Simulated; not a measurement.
# H3Pt: a trial structure relaxed

Aim: relax H3Pt from this start, BiF3 (D0_3) type (Fm-3m, No. 225), and see where it ends.

Program: an electronic-structure code. Level of theory: DFT PBE, scalar-relativistic, plane waves, PAW. These are calculated values, not measurements.

## 1. The structure to begin with

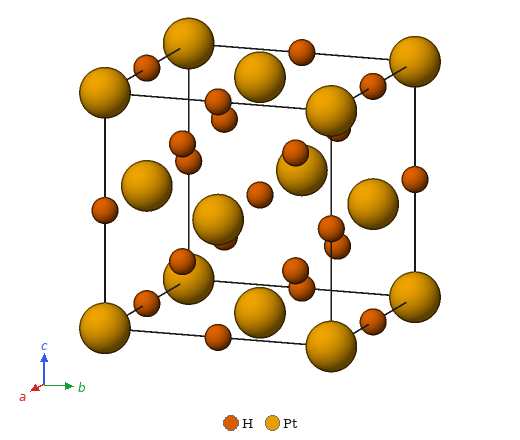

Start, viewed slightly off an axis; hydrogen orange, platinum amber. Atoms on the faces are drawn again on the opposite ones. The cell drawn here is the conventional one.

As a file:

```
H Pt
1.0
     0.00000    2.67255    2.67255
     2.67255    0.00000    2.67255
     2.67255    2.67255    0.00000
H Pt
3 1
Direct
  0.50000 0.50000 0.50000
  0.25000 0.25000 0.25000
  0.75000 0.75000 0.75000
  0.00000 0.00000 0.00000
```

This is candidate A: BiF3 (D0_3) type (Fm-3m, No. 225).

## 2. Probe: one point at the start (candidate A)

The input, input.yaml:

```yaml
crystal:
  lattice:
    - [0.0, 2.6725519445, 2.6725519445]
    - [2.6725519445, 0.0, 2.6725519445]
    - [2.6725519445, 2.6725519445, 0.0]
  atoms:
    - { symbol: H, position: [0.5, 0.5, 0.5] }
    - { symbol: H, position: [0.25, 0.25, 0.25] }
    - { symbol: H, position: [0.75, 0.75, 0.75] }
    - { symbol: Pt, position: [0.0, 0.0, 0.0] }
basis:
  ecutwfc: 420
kpoints:
  mp_grid: { grid: [6, 6, 6] }
hamiltonian:
  xc: pbe
scf:
  occupations: { method: gaussian, width: 0.1 }
  lower_state_search: "off"
output:
  forces: true
  stress: true
  eigenvalues: true
```

Command:

```console
$ dft run input.yaml --threads 1 --pin off --max-ram 2560MiB --backend cpu --events-out ev --progress --plain --runs-dir out
```

Output, cut to the lines that bear on the results:

```text
[...]
SCF converged after 6 iterations
Free energy (F): -12565.854167 eV
[...]
E sigma→0 (E₀):  -12565.849243 eV
Entropy (-TS):   -0.009848 eV (-2.462 meV/atom)
Fermi energy:    8.468541 eV
[...]
--- Forces (eV/Å), atoms counted from 1 ---
  atom   1  H      0.00000000    -0.00000000     0.00000000
  atom   2  H     -0.00000000     0.00000000     0.00000000
  atom   3  H     -0.00000000     0.00000000     0.00000000
  atom   4  Pt     0.00000000    -0.00000000     0.00000000
[...]
--- Stress (GPa, compression-positive) ---
      -24.871553       0.000000      -0.000000
        0.000000     -24.871553      -0.000000
       -0.000000      -0.000000     -24.871553
  P = ⅓ Tr σ = -24.8716 GPa (-248.716 kbar)
--- Band table (eV; the first three rows and the last of 16) ---
  k-point 0: bands = ["-89.4503", "-43.6745", "-43.6745", "-43.6745", "-0.8776", "5.7271", "5.7271", "5.7271", "6.3837", "6.3837", "8.3148", "10.0755", "18.4040", "18.4040", "18.4040"]
[...]
```

It took 0.45 s on 1 thread of Intel Xeon 6975P-C (Granite Rapids), shared host; peak memory 0.3 GiB.

The probe gives pressure -24.9 GPa, largest force 0.00 eV/Å, gap on this mesh none (metal). Stress or forces are large, so a loose relaxation on a coarse mesh comes first.

## 3. A loose first relaxation (candidate A)

Edit input.yaml of step 2 so:

```diff
@@ -23 +23,6 @@
   eigenvalues: true
+relax:
+  adjacent_minimum: "off"
+  f_tol: 0.04
+  max_steps: 70
+  cell: { stress_tol: 0.4 }
```

Command:

```console
$ dft run input.yaml --threads 1 --pin off --max-ram 2560MiB --backend cpu --events-out ev --progress --plain --runs-dir out
```

Output:

```text
Warning: RAYON_NUM_THREADS=1 ignored (pool sized by the plan → 1); use --threads N
Engine: dft, x86_64-unknown-linux-gnu
Pseudopotentials: kind: paw
Pseudopotential: H, paw, valence charge 1, recommended cutoff 420 eV (normal), H.paw
Pseudopotential: Pt, paw, valence charge 18, recommended cutoff 420 eV (normal), Pt.paw
Functional definition: PBE
  parameter kappa = 0.804
  parameter beta = 0.06672455060314922
  exchange = pbe_x(kappa = kappa, mu = beta*pi^2/3)
  correlation = pbe_c(beta = beta)
Crystal: 4 atoms, lattice volume = 38.178 Å³
Basis set: ecut = 420 eV, 725 PW (Γ), exchange–correlation on 54×54×54 points (8 copies of the dense FFT grid, shifted against one another)
Bands: 15, of which v1, the nominal top of the filled ones, is band 11 counted from 1 (10 counted from 0)
Symmetry: 48 space group operations
Space group: Fm-3m (ITA 225), of the structure as read, at distance tolerance 3.4e-5 Å
k-points: 16 of 216
Non-local potential: H, projectors of the file, l = 0: 2, l = 1: 1
Non-local potential: Pt, projectors of the file, l = 0: 3, l = 1: 2, l = 2: 2, l = 3: 1
PAW form: soft (Blöchl's): semilocal exchange-correlation on the pseudo side does not see the compensation charge
PAW one-centre angular grid: H, 110 points (default); XC on 64 Gauss nodes
PAW one-centre angular grid: Pt, 590 points (default); XC on 64 Gauss nodes
Initial density: superposition of atomic densities (neutral atoms: chi_scale 0, normalization atom), corrected by the library's trained network
Initial wavefunctions: pseudopotential atomic-orbital guess
Functional: x = pbe(κ = 0.804, μ = 0.2195149727645171), c = pbe(β = 0.06672455060314922)
SCF iter   1: F=—  HF=-12565.860442 eV  |F-HF|=—  |Δ(HF+E_count)|=         —  Δρ=9.49e-3  dr2=5.46e-2  ethr=1.77e-3  ⟨swp⟩=4.4  Hψ=1073  notcnv=0
preconditioner: auto → Kerker (q_TF=auto, 2.470 Å⁻¹)  [metal: Δε(μ)=0.041 eV  Ē_g=7.711 eV  σ=0.100 eV  W_gap=0.22  n_scr=14 (ndim 8)  ℏωp=21.7 eV  f_vac=0.000  D(μ)=1.76/eV (n_scr^D=14)]
SCF iter   2: F=—  HF=-12565.856228 eV  |F-HF|=—  |Δ(HF+E_count)|=   4.21e-3  Δρ=5.22e-3  dr2=1.66e-2  ethr=2.60e-4  ⟨swp⟩=1.0  Hψ=368  notcnv=0
SCF iter   3: F=—  HF=-12565.854121 eV  |F-HF|=—  |Δ(HF+E_count)|=   2.11e-3  Δρ=7.11e-4  dr2=1.31e-4  ethr=7.88e-5  ⟨swp⟩=1.1  Hψ=247  notcnv=0
SCF iter   4: F=—  HF=-12565.854165 eV  |F-HF|=—  |Δ(HF+E_count)|=   4.46e-5  Δρ=1.46e-4  dr2=9.00e-6  ethr=6.23e-7  ⟨swp⟩=2.4  Hψ=381  notcnv=0
SCF iter   5: F=—  HF=-12565.854167 eV  |F-HF|=—  |Δ(HF+E_count)|=   1.57e-6  Δρ=2.85e-5  dr2=2.11e-7  ethr=4.28e-8  ⟨swp⟩=2.3  Hψ=322  notcnv=0
SCF iter   6: F=-12565.854167 eV  HF=-12565.854167 eV  |F-HF|=1.87e-8  |Δ(HF+E_count)|=   7.61e-8  Δρ=9.20e-6  dr2=3.43e-8  ethr=4.76e-10  ⟨swp⟩=5.1  Hψ=852  notcnv=0
SCF 1 converged in 6 iterations: F = -12565.854167 eV  dr2 = 3.43e-8
relax step   1: F+E_penalty+E_count = -12565.85416670 eV  Δ(F+E_penalty+E_count) = +0.000e0 eV  max|allowed force component| = 2.168e-19 eV/Å  Δτ_max = 0.0000 Å  P = -24.872 GPa  Ω = 38.178 Å³  (6 SCF iters, dr2 threshold 1.00e-7 eV, accepted)
Crystal: 4 atoms, lattice volume = 32.862 Å³
Basis set: ecut = 420 eV, 645 PW (Γ), exchange–correlation on 54×54×54 points (8 copies of the dense FFT grid, shifted against one another)
Initial density: handed on by an earlier stage of this run
Initial wavefunctions: those handed on with the density
iter 1 solved again at ethr=4.50e-4 eV; its pass at ethr=3.10e-3 eV (dr2=9.46e-2 eV) is discarded
SCF iter   1: F=—  HF=-12566.645496 eV  |F-HF|=—  |Δ(HF+E_count)|=         —  Δρ=1.40e-2  dr2=9.50e-2  ethr=4.50e-4  ⟨swp⟩=1.0  Hψ=1477  notcnv=0
preconditioner: auto → none  [insulator: Δε(μ)=0.129 eV  Ē_g=8.579 eV  σ=0.100 eV  W_gap=0.53  n_scr=14 (ndim 8)  ℏωp=23.4 eV  f_vac=0.000  D(μ)=1.05/eV (n_scr^D=8)  ε∞_Penn≈8.4]
SCF iter   2: F=—  HF=-12566.627749 eV  |F-HF|=—  |Δ(HF+E_count)|=   1.77e-2  Δρ=5.77e-3  dr2=1.38e-2  ethr=4.50e-4  ⟨swp⟩=1.2  Hψ=249  notcnv=0
SCF iter   3: F=—  HF=-12566.624616 eV  |F-HF|=—  |Δ(HF+E_count)|=   3.13e-3  Δρ=8.21e-4  dr2=2.32e-4  ethr=6.59e-5  ⟨swp⟩=1.0  Hψ=248  notcnv=0
SCF iter   4: F=—  HF=-12566.624621 eV  |F-HF|=—  |Δ(HF+E_count)|=   4.56e-6  Δρ=1.29e-4  dr2=1.78e-6  ethr=1.10e-6  ⟨swp⟩=2.2  Hψ=364  notcnv=0
iter 5 did not close the SCF: its close was put off for the readings that it lacked (scf_convergence_deferred on its scf_iter line)
SCF iter   5: F=-12566.624625 eV  HF=-12566.624625 eV  |F-HF|=1.40e-7  |Δ(HF+E_count)|=   4.50e-6  Δρ=2.45e-5  dr2=2.08e-7  ethr=8.47e-9  ⟨swp⟩=2.0  Hψ=343  notcnv=0
SCF iter   6: F=-12566.624625 eV  HF=-12566.624625 eV  |F-HF|=5.17e-10  |Δ(HF+E_count)|=   8.94e-9  Δρ=1.95e-6  dr2=5.14e-10  ethr=9.91e-10  ⟨swp⟩=2.2  Hψ=752  notcnv=0
SCF 2 converged in 6 iterations: F = -12566.624625 eV  dr2 = 5.14e-10
relax step   2: F+E_penalty+E_count = -12566.62462549 eV  Δ(F+E_penalty+E_count) = -7.705e-1 eV  max|allowed force component| = 1.120e-18 eV/Å  Δτ_max = 0.0000 Å  P = -20.262 GPa  Ω = 32.862 Å³  energy of the carried Pulay correction = +4.283e-3 eV  (6 SCF iters, dr2 threshold 4.00e-7 eV, accepted)
Crystal: 4 atoms, lattice volume = 28.064 Å³
Basis set: ecut = 420 eV, 537 PW (Γ), exchange–correlation on 54×54×54 points (8 copies of the dense FFT grid, shifted against one another)
iter 1 solved again at ethr=3.29e-4 eV; its pass at ethr=3.10e-3 eV (dr2=6.91e-2 eV) is discarded
SCF iter   1: F=—  HF=-12567.084507 eV  |F-HF|=—  |Δ(HF+E_count)|=         —  Δρ=1.38e-2  dr2=6.91e-2  ethr=3.29e-4  ⟨swp⟩=1.0  Hψ=1508  notcnv=0
preconditioner: auto → none  [insulator: Δε(μ)=0.174 eV  Ē_g=9.759 eV  σ=0.100 eV  W_gap=0.57  n_scr=8 (ndim 8)  ℏωp=25.3 eV  f_vac=0.000  D(μ)=0.71/eV (n_scr^D=0)  ε∞_Penn≈7.7]
SCF iter   2: F=—  HF=-12567.070162 eV  |F-HF|=—  |Δ(HF+E_count)|=   1.43e-2  Δρ=6.07e-3  dr2=1.08e-2  ethr=3.29e-4  ⟨swp⟩=1.2  Hψ=248  notcnv=0
SCF iter   3: F=—  HF=-12567.067397 eV  |F-HF|=—  |Δ(HF+E_count)|=   2.76e-3  Δρ=1.01e-3  dr2=3.03e-4  ethr=5.16e-5  ⟨swp⟩=1.1  Hψ=255  notcnv=0
SCF iter   4: F=—  HF=-12567.067357 eV  |F-HF|=—  |Δ(HF+E_count)|=   4.00e-5  Δρ=1.57e-4  dr2=2.40e-6  ethr=1.44e-6  ⟨swp⟩=2.2  Hψ=337  notcnv=0
iter 5 did not close the SCF: its close was put off for the readings that it lacked (scf_convergence_deferred on its scf_iter line)
SCF iter   5: F=-12567.067360 eV  HF=-12567.067360 eV  |F-HF|=5.26e-8  |Δ(HF+E_count)|=   2.77e-6  Δρ=2.09e-5  dr2=8.13e-8  ethr=1.14e-8  ⟨swp⟩=2.1  Hψ=330  notcnv=0
SCF iter   6: F=-12567.067360 eV  HF=-12567.067360 eV  |F-HF|=1.55e-10  |Δ(HF+E_count)|=   1.49e-8  Δρ=3.93e-6  dr2=2.01e-9  ethr=3.87e-10  ⟨swp⟩=2.0  Hψ=748  notcnv=0
SCF 3 converged in 6 iterations: F = -12567.067360 eV  dr2 = 2.01e-9
relax step   3: F+E_penalty+E_count = -12567.06736012 eV  Δ(F+E_penalty+E_count) = -4.427e-1 eV  max|allowed force component| = 1.048e-18 eV/Å  Δτ_max = 0.0000 Å  P = -6.767 GPa  Ω = 28.064 Å³  energy of the carried Pulay correction = +8.741e-3 eV  (6 SCF iters, dr2 threshold 4.00e-7 eV, accepted)
Crystal: 4 atoms, lattice volume = 26.820 Å³
Basis set: ecut = 420 eV, 531 PW (Γ), exchange–correlation on 54×54×54 points (8 copies of the dense FFT grid, shifted against one another)
iter 1 solved again at ethr=3.11e-5 eV; its pass at ethr=3.10e-3 eV (dr2=6.53e-3 eV) is discarded
SCF iter   1: F=—  HF=-12567.099390 eV  |F-HF|=—  |Δ(HF+E_count)|=         —  Δρ=4.30e-3  dr2=5.92e-3  ethr=3.11e-5  ⟨swp⟩=1.0  Hψ=1487  notcnv=0
preconditioner: auto → none  [insulator: Δε(μ)=0.183 eV  Ē_g=10.176 eV  σ=0.100 eV  W_gap=0.57  n_scr=8 (ndim 8)  ℏωp=25.9 eV  f_vac=0.000  D(μ)=0.68/eV (n_scr^D=0)  ε∞_Penn≈7.5]
SCF iter   2: F=—  HF=-12567.098139 eV  |F-HF|=—  |Δ(HF+E_count)|=   1.25e-3  Δρ=1.97e-3  dr2=1.01e-3  ethr=2.82e-5  ⟨swp⟩=1.0  Hψ=240  notcnv=0
SCF iter   3: F=—  HF=-12567.097871 eV  |F-HF|=—  |Δ(HF+E_count)|=   2.67e-4  Δρ=3.06e-4  dr2=2.66e-5  ethr=4.81e-6  ⟨swp⟩=1.1  Hψ=247  notcnv=0
SCF iter   4: F=—  HF=-12567.097863 eV  |F-HF|=—  |Δ(HF+E_count)|=   8.72e-6  Δρ=4.87e-5  dr2=2.03e-7  ethr=1.27e-7  ⟨swp⟩=2.4  Hψ=315  notcnv=0
iter 5 did not close the SCF: its close was put off for the readings that it lacked (scf_convergence_deferred on its scf_iter line)
SCF iter   5: F=-12567.097863 eV  HF=-12567.097863 eV  |F-HF|=2.10e-9  |Δ(HF+E_count)|=   2.49e-7  Δρ=4.88e-6  dr2=3.79e-9  ethr=9.68e-10  ⟨swp⟩=2.2  Hψ=329  notcnv=0
SCF iter   6: F=-12567.097863 eV  HF=-12567.097863 eV  |F-HF|=2.18e-11  |Δ(HF+E_count)|=  3.35e-10  Δρ=9.35e-7  dr2=9.43e-11  ethr=1.81e-11  ⟨swp⟩=1.2  Hψ=712  notcnv=0
SCF 4 converged in 6 iterations: F = -12567.097863 eV  dr2 = 9.43e-11
relax step   4: F+E_penalty+E_count = -12567.09786285 eV  Δ(F+E_penalty+E_count) = -3.050e-2 eV  max|allowed force component| = 7.228e-19 eV/Å  Δτ_max = 0.0000 Å  P = -0.502 GPa  Ω = 26.820 Å³  energy of the carried Pulay correction = +1.000e-2 eV  (6 SCF iters, dr2 threshold 4.00e-7 eV, accepted)
Crystal: 4 atoms, lattice volume = 26.733 Å³
iter 1 solved again at ethr=1.28e-7 eV; its pass at ethr=3.10e-3 eV (dr2=2.70e-5 eV) is discarded
SCF iter   1: F=—  HF=-12567.098099 eV  |F-HF|=—  |Δ(HF+E_count)|=         —  Δρ=3.16e-4  dr2=3.16e-5  ethr=1.28e-7  ⟨swp⟩=2.1  Hψ=1408  notcnv=0
preconditioner: auto → none  [insulator: Δε(μ)=0.183 eV  Ē_g=10.222 eV  σ=0.100 eV  W_gap=0.57  n_scr=8 (ndim 8)  ℏωp=25.9 eV  f_vac=0.000  D(μ)=0.69/eV (n_scr^D=0)  ε∞_Penn≈7.4]
SCF iter   2: F=—  HF=-12567.098092 eV  |F-HF|=—  |Δ(HF+E_count)|=   6.95e-6  Δρ=1.45e-4  dr2=5.25e-6  ethr=1.28e-7  ⟨swp⟩=1.1  Hψ=252  notcnv=0
iter 3 did not close the SCF: its close was put off for the readings that it lacked (scf_convergence_deferred on its scf_iter line)
SCF iter   3: F=-12567.098090 eV  HF=-12567.098091 eV  |F-HF|=2.03e-7  |Δ(HF+E_count)|=   1.47e-6  Δρ=2.89e-5  dr2=2.55e-7  ethr=2.50e-8  ⟨swp⟩=1.1  Hψ=247  notcnv=0
iter 4 did not close the SCF: its close was put off for the readings that it lacked (scf_convergence_deferred on its scf_iter line)
SCF iter   4: F=-12567.098090 eV  HF=-12567.098090 eV  |F-HF|=1.48e-9  |Δ(HF+E_count)|=   6.13e-8  Δρ=4.44e-6  dr2=1.99e-9  ethr=1.21e-9  ⟨swp⟩=2.2  Hψ=324  notcnv=0
iter 5 did not close the SCF: its close was put off for the readings that it lacked (scf_convergence_deferred on its scf_iter line)
SCF iter   5: F=-12567.098090 eV  HF=-12567.098090 eV  |F-HF|=4.00e-11  |Δ(HF+E_count)|=   1.50e-9  Δρ=6.17e-7  dr2=7.99e-11  ethr=9.46e-12  ⟨swp⟩=2.2  Hψ=358  notcnv=0
SCF iter   6: F=-12567.098090 eV  HF=-12567.098090 eV  |F-HF|=7.28e-12  |Δ(HF+E_count)|=  2.55e-11  Δρ=7.21e-8  dr2=7.35e-13  ethr=1.00e-12  ⟨swp⟩=1.0  Hψ=544  notcnv=0
SCF 5 converged in 6 iterations: F = -12567.098090 eV  dr2 = 7.35e-13
relax step   5: F+E_penalty+E_count = -12567.09809050 eV  Δ(F+E_penalty+E_count) = -2.277e-4 eV  max|allowed force component| = 4.337e-19 eV/Å  Δτ_max = 0.0000 Å  P = -0.004 GPa  Ω = 26.733 Å³  energy of the carried Pulay correction = +1.009e-2 eV  (6 SCF iters, dr2 threshold 4.00e-7 eV, accepted)
Basis set: ecut = 420 eV, 531 PW (Γ), exchange–correlation on 48×48×48 points (8 copies of the dense FFT grid, shifted against one another)
Initial wavefunctions: pseudopotential atomic-orbital guess (no wavefunctions were taken with the density)
iter 1 solved again at ethr=1.08e-7 eV; its pass at ethr=3.10e-3 eV (dr2=2.26e-5 eV) is discarded
SCF iter   1: F=—  HF=-12567.091068 eV  |F-HF|=—  |Δ(HF+E_count)|=         —  Δρ=8.63e-4  dr2=2.63e-5  ethr=1.08e-7  ⟨swp⟩=2.8  Hψ=1701  notcnv=0
preconditioner: auto → none  [insulator: Δε(μ)=0.183 eV  Ē_g=10.225 eV  σ=0.100 eV  W_gap=0.57  n_scr=8 (ndim 8)  ℏωp=25.9 eV  f_vac=0.000  D(μ)=0.69/eV (n_scr^D=0)  ε∞_Penn≈7.4]
SCF iter   2: F=—  HF=-12567.091122 eV  |F-HF|=—  |Δ(HF+E_count)|=   5.41e-5  Δρ=4.18e-4  dr2=5.08e-6  ethr=1.08e-7  ⟨swp⟩=2.6  Hψ=404  notcnv=0
SCF iter   3: F=—  HF=-12567.091149 eV  |F-HF|=—  |Δ(HF+E_count)|=   2.71e-5  Δρ=4.57e-5  dr2=1.15e-7  ethr=2.42e-8  ⟨swp⟩=2.4  Hψ=389  notcnv=0
SCF iter   4: F=—  HF=-12567.091143 eV  |F-HF|=—  |Δ(HF+E_count)|=   6.31e-6  Δρ=7.87e-6  dr2=3.78e-9  ethr=5.48e-10  ⟨swp⟩=2.1  Hψ=364  notcnv=0
iter 5 did not close the SCF: its close was put off for the readings that it lacked (scf_convergence_deferred on its scf_iter line)
SCF iter   5: F=-12567.091143 eV  HF=-12567.091143 eV  |F-HF|=3.27e-11  |Δ(HF+E_count)|=   7.79e-9  Δρ=6.60e-7  dr2=8.39e-11  ethr=1.80e-11  ⟨swp⟩=2.0  Hψ=309  notcnv=0
SCF iter   6: F=-12567.091143 eV  HF=-12567.091143 eV  |F-HF|=5.46e-12  |Δ(HF+E_count)|=  5.46e-12  Δρ=4.94e-8  dr2=3.37e-13  ethr=1.00e-12  ⟨swp⟩=1.9  Hψ=707  notcnv=0
SCF 6 converged in 6 iterations: F = -12567.091143 eV  dr2 = 3.37e-13
relax step   6: F+E_penalty+E_count = -12567.09114301 eV  Δ(F+E_penalty+E_count) = +6.947e-3 eV  max|allowed force component| = 1.807e-18 eV/Å  Δτ_max = 0.0000 Å  P = -0.086 GPa  Ω = 26.733 Å³  stress off target by 8.58e-2 GPa  SCF on the basis re-selected at this cell (its energy is not comparable with the rows above)  (6 SCF iters)
basis re-selected at this cell: Δ(F+E_penalty+E_count) = +6.947e-3 eV, ΔP = -0.082 GPa vs the last step (what re-selecting the basis moved, of the pressure what is left beyond the Pulay correction that the steps carried, after the strain that the cell walked since its last selection, with what the two solves' SCF thresholds leave and, on support functions, any second-order correction that the steps lacked; it is no measure of the basis error at this ecutwfc). The dense FFT grid was sized anew with the basis: this SCF ran on 24×24×24 points, the steps before it on 27×27×27, so part of this shift can come from that change (see relax.cell in the input reference). This SCF's stress stands 8.58e-2 GPa from its target on what of the cell is left free (relax.cell.stress_tol is 4.00e-1 GPa) and its largest allowed force component is 1.81e-18 eV/Å (relax.f_tol is 4.00e-2 eV/Å): within both
SCF converged after 6 iterations
Free energy (F): -12567.091143 eV
Harris-Foulkes:  -12567.091143 eV  (|F-HF|=5.46e-12)
Internal energy: -12567.087713 eV  (E = F + TS)
E sigma→0 (E₀):  -12567.089428 eV
Entropy (-TS):   -0.003430 eV (-0.858 meV/atom)
Fermi energy:    15.045372 eV
--- Per-component energies (eV) ---
  E_band       = -267.404174
  E_kinetic    = 674.656064
  E_local      = -2028.637186  (includes V_loc(G=0)·N_el)
  E_nonlocal   = 205.209579
  E_hartree    = 753.960863
  E_xc         = -286.863345
  E_vxc        = -335.412492  (∫ρ·V_xc dr)
  E_paw        = -9455.955164  (= ΣΔE_a)
  E_vpaw       = -291.139718  (= ΣTr[D̂ρ^β])
  E_aug_tail   = -0.002147  (compensation charges beyond the density's cutoff)
  E_ewald      = -2429.456376
  E_smearing   = -0.003430  (= −TS)
  E_closure    = -0.000000  (closes the sum)
  Σ components = -12567.091143   (vs F -12567.091143, Δ=0.00e0)
--- Forces (eV/Å), atoms counted from 1 ---
  atom   1  H      0.00000000    -0.00000000     0.00000000
  atom   2  H     -0.00000000    -0.00000000     0.00000000
  atom   3  H      0.00000000     0.00000000    -0.00000000
  atom   4  Pt    -0.00000000     0.00000000    -0.00000000
  max |Σ_I F_I| component: 8.67e-19 eV/Å
--- Stress (GPa, compression-positive) ---
       -0.085826       0.000000       0.000000
        0.000000      -0.085826       0.000000
        0.000000       0.000000      -0.085826
  P = ⅓ Tr σ = -0.0858 GPa (-0.858 kbar)
--- Band table (eV; the first three rows and the last of 16) ---
  k-point 0: bands = ["-84.0615", "-38.3046", "-38.3046", "-38.3046", "1.8241", "10.4901", "10.4901", "10.4901", "11.7088", "11.7088", "13.9937", "17.0478", "25.7908", "25.7908", "25.7908"]
  k-point 1: bands = ["-84.0611", "-38.3185", "-38.3068", "-38.3068", "2.4408", "9.3565", "10.6582", "10.6582", "11.6400", "11.6400", "15.4213", "16.1091", "23.7919", "26.1679", "26.1679"]
  k-point 2: bands = ["-84.0603", "-38.3461", "-38.3110", "-38.3110", "4.0815", "7.8947", "10.6323", "10.6323", "11.9951", "11.9951", "14.5522", "15.9663", "21.7116", "25.4385", "25.4385"]
  k-point 15: bands = ["-84.0593", "-38.3499", "-38.3337", "-38.3258", "7.1221", "7.3084", "7.7319", "11.6467", "12.5125", "13.6228", "15.0307", "15.7067", "16.0804", "23.0111", "23.7239"]
--- Relaxed structure (5 steps of the walk, 5 accepted, 1 SCFs on fresh bases) ---
  F+E_penalty+E_count = -12567.09114301 eV   max|allowed force component| = 1.807e-18 eV/Å   (the final SCF, on the basis selected at the relaxed cell)
  cell:  # Å, volume = 26.7329 Å³
    - [-1.3375352897078871e-34, 2.37322344153018, 2.37322344153018]
    - [2.37322344153018, -7.961518670326563e-34, 2.37322344153018]
    - [2.37322344153018, 2.37322344153018, -5.6049092361851485e-34]
  atoms:
    - { symbol: H, position: [0.5, 0.5, 0.5] }
    - { symbol: H, position: [0.25, 0.25, 0.25] }
    - { symbol: H, position: [0.75, 0.75, 0.75] }
    - { symbol: Pt, position: [7.475764181556048e-34, -5.9717471098714806e-34, -4.77066227650036e-34] }
```

Wall time 2.5 s (1 thread of Intel Xeon 6975P-C (Granite Rapids), shared host); peak memory 0.32 GiB.

The steps of the relaxation:

| step | energy from step 1 (eV/cell) | largest force component (eV/Å) | pressure (GPa) | volume (Å³) |
| --- | --- | --- | --- | --- |
| 1 | 0.0000 | 0.0000 | -24.87 | 38.18 |
| 2 | -0.7705 | 0.0000 | -20.26 | 32.86 |
| 3 | -1.2132 | 0.0000 | -6.77 | 28.06 |
| 4 | -1.2437 | 0.0000 | -0.50 | 26.82 |
| 5 | -1.2439 | 0.0000 | 0.00 | 26.73 |
| 6 | -1.2370 | 0.0000 | -0.09 | 26.73 |

Step 1 is the start. Step 6 repeats the geometry before it on a plane-wave basis chosen anew for that cell, so its energy need not be comparable with the rows above.

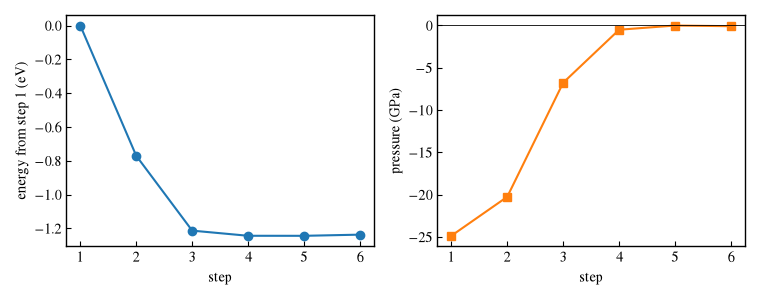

Energy and pressure along the relaxation.

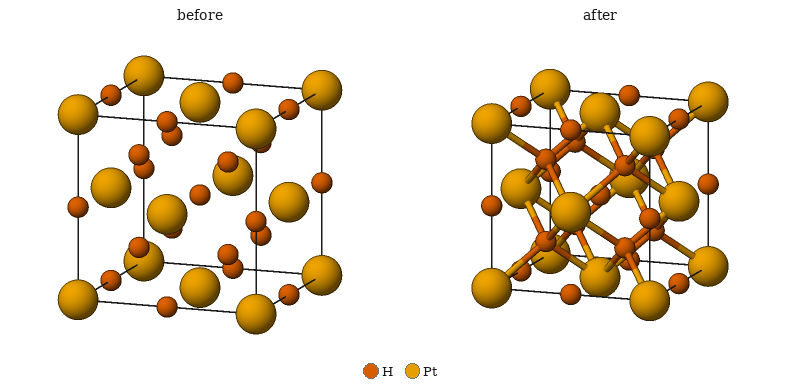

Before and after, at one scale.

Lengths and angles in the start's conventional setting:

|  | before | after | change |
| --- | --- | --- | --- |
| a (Å) | 5.345 | 4.746 | -11.2 % |
| b (Å) | 5.345 | 4.746 | -11.2 % |
| c (Å) | 5.345 | 4.746 | -11.2 % |
| volume (Å³/atom) | 9.54 | 6.68 | -30.0 % |
| shortest distance (Å) | 2.314 | 2.055 | -11.2 % |
| space group (0.01 Å) | Fm-3m | Fm-3m | same |

Forces and stress were held to the start's 48 operations: a distortion of lower symmetry was not tested.

[end of part 1 of 3]
